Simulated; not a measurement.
In doubt: masses and optical values from hybrid runs of this build are listed as unsure (in some of the runs), which bears on the screening that GW takes from such a start.

Consider MoS2/WS2 (heterobilayer).

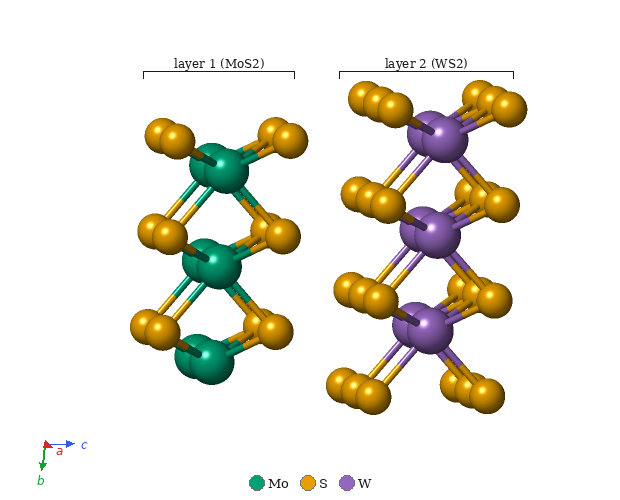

The structure (molybdenum teal, sulfur orange, tungsten purple). Bonds to atoms that aren't drawn are left out. 2×3×1 cells are drawn. Some periodic images of atoms are drawn too.

The cell holds 6 atoms: 1 Mo, 4 S and 1 W. Cell: a = 3.119 Å, b = 3.119 Å, c = 41.100 Å, α = 90.0°, β = 90.0°, γ = 120.0°. Regions: layer 1 (MoS2), 3 atoms (1 Mo and 2 S); layer 2 (WS2), 3 atoms (1 W and 2 S). Vacuum lies along c.

```xyz
6
Lattice="3.1191 0.0000 0.0000 -1.5596 2.7012 0.0000 0.0000 0.0000 41.1000" Properties=species:S:1:pos:R:3
Mo    0.0000    1.8008   17.6288
S     1.5596    0.9004   19.1871
S     1.5596    0.9004   16.0655
W     1.5596    0.9004   23.4614
S     0.0000    0.0000   25.0345
S     0.0000    0.0000   21.8896
```

The structure was relaxed with PBEsol-D3(BJ). The runs that relaxed it are not among those shown. Spin-orbit coupling is left out unless a run names it. PAW set soft_1, made with PBE.

Gaps computed with an electronic-structure code without a self-energy: HSE06 1.66 eV.

Estimate the G0W0@HSE06 gap with 9×9×1 mesh, 312 empty bands, screening to 54 eV, default PAW files.

About 2.01 eV: on its mesh the run moves the gap from 1.66 eV by +0.35 eV. A band edge moves to another state on the way. Bands and cutoff are finite, so the gap is not at the basis limit. The miss can reach some tenths of an eV and take either sign; the mesh is an error of its own. The mesh in the plane is coarse for a sheet; gap and any exciton binding can still move on denser ones. The many-body steps are scalar-relativistic: spin-orbit coupling is not in them.

What the underlying runs cost (HSE06, MoWS4, 6 atoms, k-mesh 9×9×1, cutoff 420 eV), all on 1 × NVIDIA H100 80GB HBM3 (shared by up to 6 runs) with 3 threads of AMD EPYC 7R13 (Zen 3), shared host:

| run | empty bands | screening cutoff | frequencies | wall time |
| --- | --- | --- | --- | --- |
| SCF and bands | – | – | – | 44 s |
| G0W0 | 312 | 54 eV | contour deformation | 3.2 min |

[Paths, hosts, dates, memory and timing lines, banners, echoed tables and standing remarks are left out of the program output.]

[Logs are printed without paths, hosts, clocks, repeated set-up lines and the standing remarks that a program may print on its own settings, such as how far it seeks lower states.]

[Runs of the session that timed out or met a known fault of the program may be left out.]

[Cells called generated may have been cut or substituted from an entry of the Crystallography Open Database or the Materials Project.]

[Hosts, paths, dates, database ids (printed as entryN), source tags and the programs' standing remarks are cut or masked in the printed files.]
